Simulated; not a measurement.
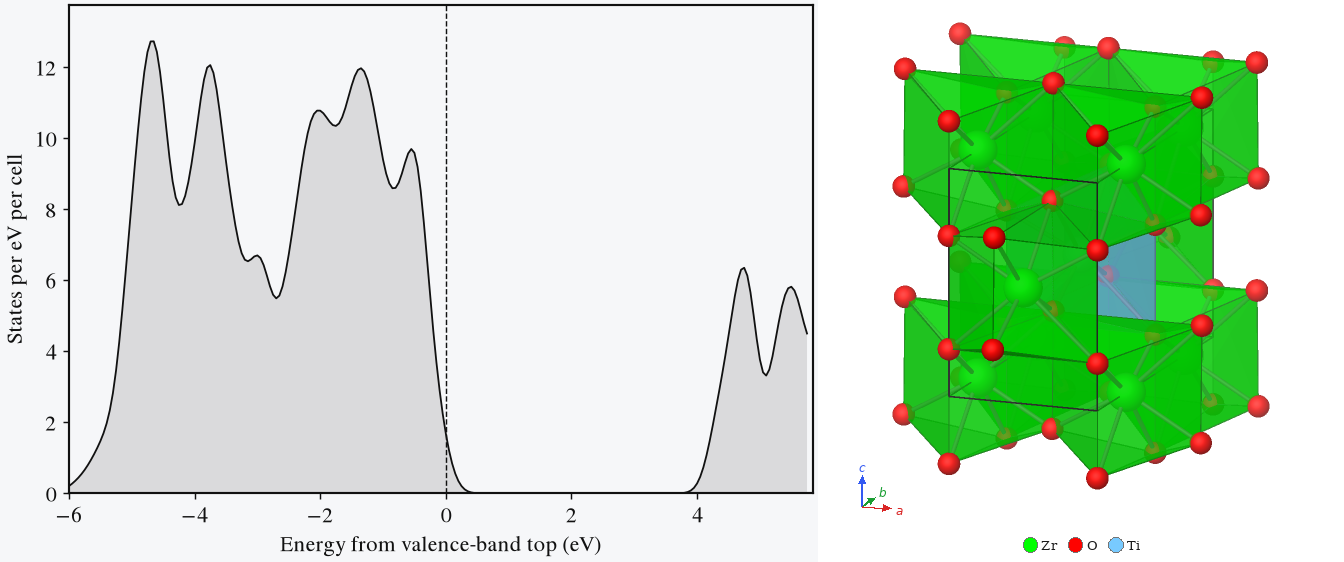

Density of states, beside the structure. Energies are counted from the top of the valence band. The curve is built from the levels of the k mesh with Gaussians 0.4 eV wide, which also blur the band edges.

Calculation on Zr₃TiO₈, space group Pmm2 (No. 25), 12 atoms in the cell, tetragonal host type.

Level of theory: DFT, HSE06, plane waves, PAW, no spin polarisation, 4×2×4 k mesh, 420 eV cutoff.

Metal or insulator, going by the density of states?

There is a gap; over the k points computed it is 4.27 eV (indirect; the smallest direct gap is 4.42 eV).

The k mesh is coarse, so the curve is spiky and fine features aren't converged.

Cost: the HSE06 single point behind this (12 atoms in its input) took 67 s of wall time on one NVIDIA H100 GPU, with 2 threads of AMD EPYC 7R13 (Zen 3). The machine was shared with other jobs. The program was a development build.
